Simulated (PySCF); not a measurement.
Consider C$_{2}$H$_{6}$Cl$_{2}$Sn.

The calculation's input:

```
{"job": {"kind": "hnmr", "xc": "PBE0", "basis": {"default": "pcJ-1", "Sn": "dyall-v2z", "Cl": "us-pcJ-1"}, "rel": "so"}, "charge": 0, "multiplicity": 1}
C      1.693323    -0.817014     0.474094
Sn     0.099534     0.540768     0.075637
C     -1.827068    -0.058783    -0.600830
Cl     0.876587     2.099459    -1.506667
Cl    -0.243798     1.766338     2.055299
H      1.405501    -1.494760     1.289078
H      2.567633    -0.226242     0.779042
H      1.934345    -1.393745    -0.429004
H     -2.436920     0.848524    -0.705850
H     -2.292109    -0.732914     0.131042
H     -1.741482    -0.559186    -1.574848
```

Command:

```sh
OMP_NUM_THREADS=1 python heavy_run.py task.json out
```

Geometry: PBE0-D3(BJ)/def2-SVP.

These are results of PBE0/pcJ-1 Sn:dyall-v2z Cl:us-pcJ-1, SCF density, gas phase, X2C in PySCF, not measurements.

What will maps of the electron density and electron localisation function show?

Answer. C–Sn (2.13 Å): ρ at the midpoint is about 0.73 e/Å³; the ELF peaks at about 0.90 in the valence shell of C, 0.7 Å from its nucleus, and drops to about 0.20 between the two atoms.
C–H (1.10 Å): ρ is about 1.9 e/Å³ halfway; the ELF climbs to about 1 towards the hydrogen, as it does in any bond to H: an ordinary covalent bond to hydrogen.

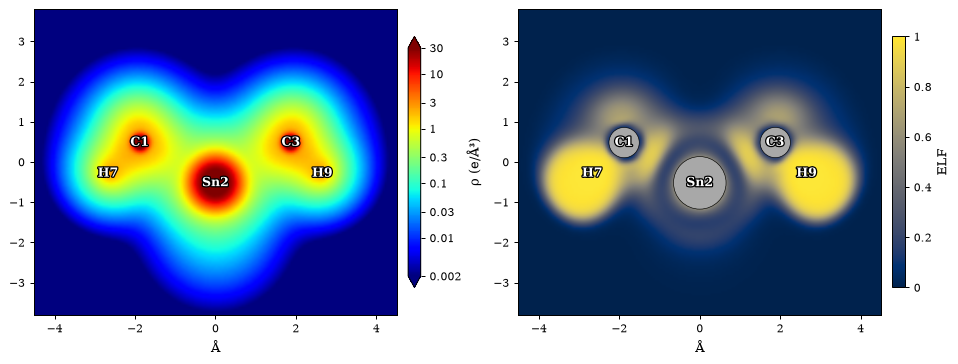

Computed electron density and electron localisation function on the plane of atoms Sn2, C3 and H9, in this order. Grey discs cover the atomic cores in the ELF map. 

Time and hardware: the PySCF run behind this (11 atoms in its input) took 6 min (wall time) on one thread of Arm Neoverse V1, with a peak memory of 1.9 GiB. The host was shared with other jobs, which can slow a run.
